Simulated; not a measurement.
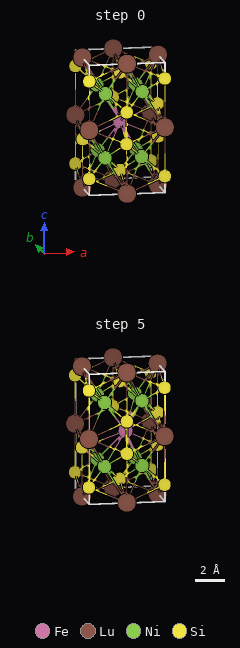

The structure of a defect cell of composition Lu$_{3}$FeSi$_{8}$Ni$_{8}$ before (top) and after (bottom) a relaxation, at one scale.

A ball-and-stick model of the cell of the calculation (origin shifted), seen slightly off an axis.

Atoms near the defect were shaken at random by about 0.03 Å in each direction, so part of the fall in energy undoes that.

Computed with DFT PBEsol, scalar-relativistic, plane waves, PAW. Set-up: plane-wave cutoff 420 eV; k-point mesh 4 × 4 × 2; occupations gaussian; smearing width 0.05 eV; mesh shifted by (0.5, 0.5, 0.5); collinear spin; atoms relaxed in a fixed cell; force threshold 0.03 eV/Å; at most 40 steps.

> What changed between the two?

The largest move is that of the Fe atom, 0.46 Å along [1 −1 0]. Largest moves by element: Fe 0.46 Å, Ni 0.09 Å, Si 0.08 Å, Lu 0.03 Å. The cell doesn't change. Near-neighbour distances that change, for instance: Fe–Si 2.971 → 3.314 Å, Fe–Ni 3.025 → 3.365 Å, Fe–Si 3.012 → 3.331 Å, Fe–Si 2.982 → 2.675 Å. After 5 geometry steps the energy has fallen by 0.285 eV per cell of the calculation. Largest force component: 1.1 eV/Å at the start, 0.0047 eV/Å at the end.

Limits of the set-up: the periodic images lie only 5.5 Å apart, so the values are limited by the cell's size.

Timing: the PBEsol relaxation behind this (20 atoms in its input) took 5.5 min of wall time on 8 threads of Arm Neoverse V2, with a peak memory of 2.6 GiB. Launch command: `dft run input.yaml --threads 8 --pin off --max-ram 14336MiB --backend cpu --events-out ev --progress --plain --runs-dir out`. The host was shared, and the program was a development build.
